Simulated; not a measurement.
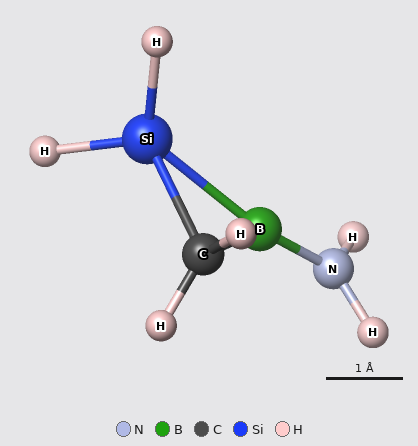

*The input geometry (ball-and-stick view, seen at a tilt).*

**CH$_{6}$BNSi: nudged elastic band**

CH$_{6}$BNSi, SMILES NB1C[SiH2]1, computed with RKS PBE-D4/def2-SVP.

It belongs to a series of runs on one base structure; here: band between the two ends.

What the program printed:
```
Engine: dft, x86_64-unknown-linux-gnu
Functional definition: PBE
  parameter kappa = 0.804
  parameter beta = 0.06672455060314922
  exchange = pbe_x(kappa = kappa, mu = beta*pi^2/3)
  correlation = pbe_c(beta = beta)
1028 factors; their error is unknown
mean field evaluation 1: about -11151.5710 eV, gradient 7.5e1 eV
mean field evaluation 2: about -11113.4249 eV, gradient 1.3e2 eV
mean field evaluation 4: about -11164.5402 eV, gradient 1.2e1 eV
mean field evaluation 8: about -11164.9789 eV, gradient 3.1e-1 eV
mean field evaluation 16: about -11164.9182 eV, gradient 1.4e-3 eV
mean field -11164.91818067 eV, -410.3031752861 hartree, gradient 1.1e-5 eV, S^2 0.000000; 0 other end points of the search recorded, 0 dependent functions left out
the calculation of the forces begins
reference -11164.91821785 eV, -410.3031766526 hartree; 19, 19 occupied and 71, 71 virtual orbitals, 1028 factors
1028 factors; their error is unknown
mean field evaluation 32: about -11164.9178 eV, gradient 3.2e-2 eV
mean field -11164.91775709 eV, -410.3031597200 hartree, gradient 1.3e-5 eV, S^2 0.000000; 0 other end points of the search recorded, 0 dependent functions left out
[... from here on the field's lines of each further geometry are left out, up to the last ...]
NEB iter   1: max|band force component| = 1.217e2 eV/Å  barrier→ = 27.6446 eV  barrier← = 27.6443 eV  Δτ_max = 0.2000 Å  (201 SCF iters)
NEB iter   2: max|band force component| = 6.539e1 eV/Å  barrier→ = 16.1826 eV  barrier← = 16.1823 eV  Δτ_max = 0.2000 Å  (164 SCF iters)
NEB iter   3: max|band force component| = 2.849e1 eV/Å  barrier→ = 10.0297 eV  barrier← = 10.0294 eV  Δτ_max = 0.1970 Å  (167 SCF iters)
NEB iter   4: max|band force component| = 1.205e1 eV/Å  barrier→ = 8.6728 eV  barrier← = 8.6725 eV  Δτ_max = 0.1968 Å  (141 SCF iters)
NEB iter   5: max|band force component| = 1.147e1 eV/Å  barrier→ = 6.4227 eV  barrier← = 6.4223 eV  Δτ_max = 0.1913 Å  (156 SCF iters)
NEB iter   6: max|band force component| = 7.024e0 eV/Å  barrier→ = 4.4021 eV  barrier← = 4.4017 eV  Δτ_max = 0.1850 Å  (155 SCF iters)
NEB iter   7: max|band force component| = 3.901e0 eV/Å  barrier→ = 3.3821 eV  barrier← = 3.3817 eV  Δτ_max = 0.2000 Å  (156 SCF iters)
NEB iter   8: max|band force component| = 5.670e0 eV/Å  barrier→ = 4.1751 eV  barrier← = 4.1747 eV  Δτ_max = 0.1020 Å  (156 SCF iters)
NEB iter   9: max|band force component| = 3.390e0 eV/Å  barrier→ = 3.4320 eV  barrier← = 3.4316 eV  Δτ_max = 0.0505 Å  (147 SCF iters)
NEB iter  10: max|band force component| = 3.102e0 eV/Å  barrier→ = 3.1304 eV  barrier← = 3.1301 eV  Δτ_max = 0.0502 Å  (148 SCF iters)
NEB iter  11: max|band force component| = 3.079e0 eV/Å  barrier→ = 2.8027 eV  barrier← = 2.8024 eV  Δτ_max = 0.0463 Å  (147 SCF iters)
NEB iter  12: max|band force component| = 3.215e0 eV/Å  barrier→ = 2.5900 eV  barrier← = 2.5897 eV  Δτ_max = 0.0946 Å  (150 SCF iters)
NEB iter  13: max|band force component| = 2.828e0 eV/Å  barrier→ = 2.0124 eV  barrier← = 2.0120 eV  Δτ_max = 0.2000 Å  (146 SCF iters)
NEB iter  14: max|band force component| = 2.737e0 eV/Å  barrier→ = 1.2028 eV  barrier← = 1.2025 eV  Δτ_max = 0.1879 Å  (149 SCF iters)
NEB iter  15: max|band force component| = 4.999e-1 eV/Å  barrier→ = 1.0690 eV  barrier← = 1.0686 eV  CI = image 3  Δτ_max = 0.1581 Å  (148 SCF iters)
NEB iter  16: max|band force component| = 3.969e-1 eV/Å  barrier→ = 1.2406 eV  barrier← = 1.2402 eV  CI = image 3  Δτ_max = 0.1865 Å  (146 SCF iters)
NEB iter  17: max|band force component| = 3.653e-1 eV/Å  barrier→ = 1.2380 eV  barrier← = 1.2376 eV  CI = image 3  Δτ_max = 0.1595 Å  (145 SCF iters)
NEB iter  18: max|band force component| = 1.672e-1 eV/Å  barrier→ = 1.2281 eV  barrier← = 1.2277 eV  CI = image 3  Δτ_max = 0.0506 Å  (149 SCF iters)
NEB iter  19: max|band force component| = 1.975e-1 eV/Å  barrier→ = 1.2143 eV  barrier← = 1.2139 eV  CI = image 3  Δτ_max = 0.0756 Å  (147 SCF iters)
NEB iter  20: max|band force component| = 2.372e-1 eV/Å  barrier→ = 1.1987 eV  barrier← = 1.1983 eV  CI = image 3  Δτ_max = 0.1323 Å  (142 SCF iters)
NEB iter  21: max|band force component| = 2.761e-1 eV/Å  barrier→ = 1.1704 eV  barrier← = 1.1700 eV  CI = image 3  Δτ_max = 0.1985 Å  (145 SCF iters)
NEB iter  22: max|band force component| = 2.808e-1 eV/Å  barrier→ = 1.1350 eV  barrier← = 1.1347 eV  CI = image 3  Δτ_max = 0.1002 Å  (143 SCF iters)
NEB iter  23: max|band force component| = 2.259e-1 eV/Å  barrier→ = 1.1167 eV  barrier← = 1.1164 eV  CI = image 3  Δτ_max = 0.0719 Å  (146 SCF iters)
NEB iter  24: max|band force component| = 1.402e-1 eV/Å  barrier→ = 1.1093 eV  barrier← = 1.1090 eV  CI = image 3  Δτ_max = 0.0328 Å  (144 SCF iters)
NEB iter  25: max|band force component| = 1.125e-1 eV/Å  barrier→ = 1.1059 eV  barrier← = 1.1056 eV  CI = image 3  Δτ_max = 0.0595 Å  (151 SCF iters)
NEB iter  26: max|band force component| = 1.402e-1 eV/Å  barrier→ = 1.1103 eV  barrier← = 1.1100 eV  CI = image 3  Δτ_max = 0.0306 Å  (150 SCF iters)
NEB iter  27: max|band force component| = 7.060e-2 eV/Å  barrier→ = 1.1047 eV  barrier← = 1.1043 eV  CI = image 3  Δτ_max = 0.0249 Å  (144 SCF iters)
the calculation of the forces begins
reference -11164.90592338 eV, -410.3027248392 hartree; 19, 19 occupied and 71, 71 virtual orbitals, 1028 factors
1028 factors; their error is unknown
mean field evaluation 1184: about -11160.9131 eV, gradient 2.8e1 eV
mean field -11163.81296384 eV, -410.2625593170 hartree, gradient 8.9e-6 eV, S^2 0.000000; 1 other end points of the search recorded, 0 dependent functions left out
the calculation of the forces begins
reference -11163.81299992 eV, -410.2625606430 hartree; 19, 19 occupied and 71, 71 virtual orbitals, 1028 factors
NEB iter  28: max|band force component| = 2.696e-2 eV/Å  barrier→ = 1.1035 eV  barrier← = 1.1031 eV  CI = image 3  Δτ_max = 0.0000 Å  (295 SCF iters)
```

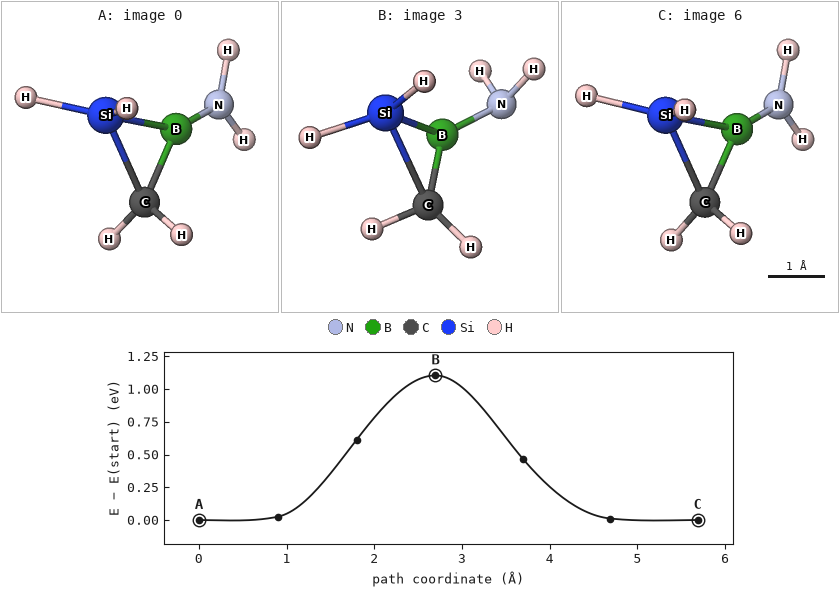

*Images of the last band (counted from 0; ball-and-stick, seen at a tilt) above the energy along the path; the line is a cubic interpolation that uses the forces.*

The highest image is number 3, 1.103 eV above the start and 1.103 eV above the end (the climbing image); start and end have the same energy. The path is 5.69 Å long. The band converged in 28 iterations.

```
Total energy: -11163.99332342 eV, -410.2691874093 hartree
Atom 0 at    -1.530822     0.215683    -1.250142 Å, force     0.003722    -0.005406    -0.010858 eV/Å
Atom 1 at    -0.647389    -0.013088    -0.119608 Å, force     0.021443    -0.009791     0.026975 eV/Å
Atom 2 at     0.216611    -1.132301     0.376009 Å, force    -0.013746     0.006407    -0.002792 eV/Å
Atom 3 at     0.992686     0.745354     0.723117 Å, force    -0.006366     0.008932     0.000328 eV/Å
Atom 4 at    -1.054644     0.755138    -1.988436 Å, force    -0.001527     0.000666    -0.002389 eV/Å
Atom 5 at    -2.313099     0.823451    -0.968392 Å, force    -0.002560     0.003299     0.003667 eV/Å
Atom 6 at     0.314574    -1.325432     1.462232 Å, force     0.003812    -0.003098    -0.009060 eV/Å
Atom 7 at     0.486374    -2.024297    -0.223146 Å, force    -0.002366     0.001757    -0.003257 eV/Å
Atom 8 at     1.497193     0.652973     2.138877 Å, force    -0.005471     0.003960     0.000736 eV/Å
Atom 9 at     2.121715     1.251419    -0.147412 Å, force     0.003057    -0.006727    -0.003350 eV/Å
Dipole moment:    -0.084683     0.157369    -0.086537 e Å
this run last wrote the band of iteration 28 to [file]
```

The last band as extended XYZ (Å, eV, eV/Å):
```
10
Properties=species:S:1:pos:R:3:forces:R:3 image=0 energy=-11165.09678
N    -1.5444    0.4538   -1.0476    0.0006  -0.0142  -0.0008
B    -0.3847    0.1691   -0.3443    0.0034  -0.0028   0.0042
C     0.3696   -1.0505    0.2816   -0.0025  -0.0138  -0.0047
Si    1.1730    0.6491    0.7502    0.0006   0.0068   0.0025
H    -1.8342    1.4034   -1.2846   -0.0026   0.0110  -0.0040
H    -2.1876   -0.2707   -1.3795    0.0030   0.0042   0.0033
H    -0.1251   -1.6953    1.0338   -0.0003   0.0030   0.0002
H     1.0083   -1.6503   -0.3978   -0.0027   0.0041   0.0003
H     1.0477    1.0937    2.1800    0.0010  -0.0001  -0.0009
H     2.5606    0.8466    0.2114   -0.0006   0.0019   0.0000
10
Properties=species:S:1:pos:R:3:forces:R:3 image=1 energy=-11165.07161
N    -1.4762    0.4653   -1.1165   -0.0130   0.0246   0.0313
B    -0.5231    0.1485   -0.1576    0.0062   0.0212  -0.0086
C     0.3017   -1.0744    0.3325    0.0066   0.0100  -0.0013
Si    1.1346    0.6522    0.7439    0.0256  -0.0135   0.0003
H    -1.6347    1.4226   -1.4312   -0.0862   0.0373   0.0601
H    -2.0892   -0.2205   -1.5633    0.0645  -0.0751  -0.0671
H     0.0802   -1.5053    1.3287   -0.0530  -0.0026  -0.0090
H     0.6475   -1.8544   -0.3729    0.0102   0.0086   0.0040
H     1.2888    0.7817    2.2308   -0.0015   0.0408  -0.0009
H     2.3537    1.1332    0.0087    0.0406  -0.0514  -0.0090
10
Properties=species:S:1:pos:R:3:forces:R:3 image=2 energy=-11164.48428
N    -1.4061    0.3638   -1.2372    0.1208   0.1729   0.0330
B    -0.5707    0.0767   -0.1342    0.0966   0.1105   0.0214
C     0.2241   -1.1166    0.4043   -0.0534   0.0301   0.0804
Si    1.0722    0.7110    0.6942    0.1416  -0.0283  -0.0854
H    -1.2099    1.2036   -1.7776   -0.1830   0.4471   0.2188
H    -2.4049    0.1730   -1.2243   -0.0868  -0.6576  -0.2706
H     0.2702   -1.4188    1.4640   -0.0765  -0.0504   0.0575
H     0.4857   -1.9543   -0.2735   -0.1118   0.0312   0.0268
H     1.3749    0.6769    2.1649   -0.0537   0.0759  -0.0391
H     2.2476    1.2337   -0.0776    0.2063  -0.1313  -0.0429
10
Properties=species:S:1:pos:R:3:forces:R:3 image=3 energy=-11163.99329
N    -1.5308    0.2157   -1.2501    0.0037  -0.0054  -0.0109
B    -0.6474   -0.0131   -0.1196    0.0214  -0.0098   0.0270
C     0.2166   -1.1323    0.3760   -0.0137   0.0064  -0.0028
Si    0.9927    0.7454    0.7231   -0.0064   0.0089   0.0003
H    -1.0546    0.7551   -1.9884   -0.0015   0.0007  -0.0024
H    -2.3131    0.8235   -0.9684   -0.0026   0.0033   0.0037
H     0.3146   -1.3254    1.4622    0.0038  -0.0031  -0.0091
H     0.4864   -2.0243   -0.2231   -0.0024   0.0018  -0.0033
H     1.4972    0.6530    2.1389   -0.0055   0.0040   0.0007
H     2.1217    1.2514   -0.1474    0.0031  -0.0067  -0.0034
10
Properties=species:S:1:pos:R:3:forces:R:3 image=4 energy=-11164.62945
N    -1.5111    0.4082   -1.1060    0.0133   0.1801   0.1321
B    -0.6514    0.0309   -0.0628    0.0156   0.0214   0.0574
C     0.2951   -1.1038    0.3209    0.0926   0.0228  -0.0745
Si    1.0218    0.6640    0.7902    0.0082  -0.0629   0.0925
H    -1.4069    0.0933   -2.0679   -0.3447  -0.6257  -0.0695
H    -2.0344    1.2785   -1.0556    0.2542   0.4032  -0.0785
H     0.1546   -1.3836    1.3914   -0.1256  -0.0812  -0.1019
H     0.6225   -1.9795   -0.2699    0.1808   0.0593  -0.0922
H     1.5334    0.6849    2.2008   -0.0020   0.0209   0.0901
H     2.0596    1.2560   -0.1381   -0.0924   0.0621   0.0445
10
Properties=species:S:1:pos:R:3:forces:R:3 image=5 energy=-11165.08518
N    -1.4898    0.4590   -1.1054    0.0022   0.0041  -0.0024
B    -0.5246    0.1423   -0.1599    0.0109   0.0051  -0.0013
C     0.3409   -1.0674    0.2919    0.0024   0.0040  -0.0040
Si    1.1118    0.6491    0.7952    0.0075   0.0027  -0.0033
H    -1.9549   -0.2423   -1.6876   -0.0472  -0.0288   0.0338
H    -1.7859    1.4163   -1.2984    0.0193   0.0102  -0.0186
H     0.0275   -1.5098    1.2611   -0.0096  -0.0120  -0.0132
H     0.7481   -1.8406   -0.3867    0.0139   0.0130  -0.0116
H     1.3175    0.7820    2.2759   -0.0184   0.0070   0.0063
H     2.2926    1.1604    0.0170    0.0190  -0.0053   0.0143
10
Properties=species:S:1:pos:R:3:forces:R:3 image=6 energy=-11165.09644
N    -1.5484    0.4549   -1.0386    0.0085  -0.0053  -0.0084
B    -0.3726    0.1649   -0.3635   -0.0059   0.0021  -0.0086
C     0.3655   -1.0524    0.2819   -0.0021  -0.0011   0.0057
Si    1.1772    0.6487    0.7394   -0.0042   0.0032   0.0050
H    -2.2078   -0.2669   -1.3430    0.0007   0.0018  -0.0016
H    -1.8313    1.4038   -1.2875    0.0014  -0.0012   0.0103
H    -0.1383   -1.7114    1.0149    0.0029   0.0016   0.0035
H     1.0318   -1.6351   -0.3863   -0.0035   0.0004  -0.0032
H     1.0263    1.1321    2.1542    0.0019  -0.0015   0.0013
H     2.5807    0.8103    0.2315    0.0003  -0.0001  -0.0043
```

The run was set up as follows.

Input:
```yaml
crystal:
  periodic: [false, false, false]
  atoms:
    - { symbol: "N", position_ang: [-1.544442, 0.453791, -1.047644] }
    - { symbol: B, position_ang: [-0.384679, 0.169148, -0.344287] }
    - { symbol: C, position_ang: [0.369566, -1.050518, 0.281649] }
    - { symbol: Si, position_ang: [1.172984, 0.649102, 0.750154] }
    - { symbol: H, position_ang: [-1.834203, 1.403408, -1.284609] }
    - { symbol: H, position_ang: [-2.187604, -0.270681, -1.379548] }
    - { symbol: H, position_ang: [-0.125055, -1.695323, 1.033767] }
    - { symbol: H, position_ang: [1.008316, -1.650338, -0.397751] }
    - { symbol: H, position_ang: [1.047704, 1.093696, 2.179962] }
    - { symbol: H, position_ang: [2.560611, 0.846616, 0.211406] }
basis:
  gaussian: { orbitals: def2-SVP }
hamiltonian:
  xc: pbe
  dispersion: d4
neb:
  order_check: false
  images: 5
  f_tol: 0.05
  max_iterations: 60
  final_atoms:
    - { symbol: "N", position_ang: [-1.5483942, 0.45487279, -1.0386284] }
    - { symbol: B, position_ang: [-0.37262202, 0.16492031, -0.36352917] }
    - { symbol: C, position_ang: [0.3655484, -1.05239152, 0.28191039] }
    - { symbol: Si, position_ang: [1.17722333, 0.6487064, 0.73941064] }
    - { symbol: H, position_ang: [-2.20777565, -0.26692998, -1.3429846] }
    - { symbol: H, position_ang: [-1.83129082, 1.40383766, -1.28747329] }
    - { symbol: H, position_ang: [-0.13831298, -1.7114291, 1.01493736] }
    - { symbol: H, position_ang: [1.0317639, -1.63508176, -0.38625559] }
    - { symbol: H, position_ang: [1.02632297, 1.13213829, 2.15424357] }
    - { symbol: H, position_ang: [2.58073507, 0.81025792, 0.23146809] }
  initial_path:
    images:
      - { positions_ang: [[-1.544442, 0.453791, -1.047644], [-0.384679, 0.169148, -0.344287], [0.369566, -1.050518, 0.281649], [1.172984, 0.649102, 0.750154], [-1.834203, 1.403408, -1.284609], [-2.187604, -0.270681, -1.379548], [-0.125055, -1.695323, 1.033767], [1.008316, -1.650338, -0.397751], [1.047704, 1.093696, 2.179962], [2.560611, 0.846616, 0.211406]] }
      - { positions_ang: [[-1.60118518, 0.48136373, -0.97105809], [-0.42607953, 0.13669326, -0.27608584], [0.3742848, -1.06677728, 0.30303678], [1.22621211, 0.56270127, 0.77563994], [-1.87610851, 0.88970596, -1.39651899], [-1.94800314, 0.30591748, -1.37246102], [-0.08271717, -1.69213111, 1.08636846], [0.98359762, -1.65098863, -0.42713398], [1.00564651, 1.07163503, 2.17532892], [2.42755049, 0.91078129, 0.10598282]] }
      - { positions_ang: [[-1.65792836, 0.50893646, -0.89447217], [-0.46748005, 0.10423852, -0.20788469], [0.37900361, -1.08303657, 0.32442455], [1.27944021, 0.47630054, 0.80112589], [-1.91801403, 0.37600392, -1.50842898], [-1.70840228, 0.88251596, -1.36537405], [-0.04037933, -1.68893922, 1.13896992], [0.95887924, -1.65163926, -0.45651695], [0.96358901, 1.04957407, 2.17069584], [2.29448998, 0.97494658, 0.00055965]] }
      - { positions_ang: [[-1.71467154, 0.53650918, -0.81788626], [-0.50888058, 0.07178377, -0.13968353], [0.38372241, -1.09929585, 0.34581233], [1.33266832, 0.38989982, 0.82661183], [-1.95991954, -0.13769812, -1.62033896], [-1.46880141, 1.45911444, -1.35828707], [0.0019585, -1.68574732, 1.19157137], [0.93416086, -1.65228988, -0.48589993], [0.92153152, 1.0275131, 2.16606275], [2.16142947, 1.03911186, -0.10486353]] }
      - { positions_ang: [[-1.65924576, 0.50929705, -0.89146697], [-0.46346106, 0.10282929, -0.21429874], [0.37766441, -1.08366107, 0.32451168], [1.28085332, 0.47616868, 0.79754477], [-2.04253825, -0.1807754, -1.52788751], [-1.58963122, 1.44068884, -1.33468248], [-0.04479866, -1.69430792, 1.13269337], [0.96669521, -1.64655384, -0.45268515], [0.956462, 1.06238817, 2.16212303], [2.301198, 0.96282722, 0.00724701]] }
      - { positions_ang: [[-1.60381998, 0.48208492, -0.96504769], [-0.41804154, 0.1338748, -0.28891395], [0.37160641, -1.0680263, 0.30321103], [1.22903833, 0.56243754, 0.7684777], [-2.12515695, -0.22385269, -1.43543605], [-1.71046102, 1.42226325, -1.31107788], [-0.09155582, -1.70286851, 1.07381537], [0.99922955, -1.6408178, -0.41947037], [0.99139249, 1.09726323, 2.1581833], [2.44096653, 0.88654257, 0.11935755]] }
      - { positions_ang: [[-1.5483942, 0.45487279, -1.0386284], [-0.37262202, 0.16492031, -0.36352917], [0.3655484, -1.05239152, 0.28191039], [1.17722333, 0.6487064, 0.73941064], [-2.20777565, -0.26692998, -1.3429846], [-1.83129082, 1.40383766, -1.28747329], [-0.13831298, -1.7114291, 1.01493736], [1.0317639, -1.63508176, -0.38625559], [1.02632297, 1.13213829, 2.15424357], [2.58073507, 0.81025792, 0.23146809]] }
```

Run as:
```bash
dft run input.yaml --threads 1 --pin off --max-ram 2048MiB --backend cpu --events-out ev --progress --plain --runs-dir out
```

Summary:

| quantity | value |
| --- | --- |
| outcome | converged |
| highest image above the start | 1.103 eV |
| highest image above the end | 1.103 eV |
| hardware | 1 thread of Intel Xeon @ 2.50GHz (Skylake/Cascade Lake), 189 GiB of memory available, shared host |
| wall time | 12 min |
| peak memory | 0.13 GiB |

Whether the highest image is a saddle point, and of what order, was not checked.
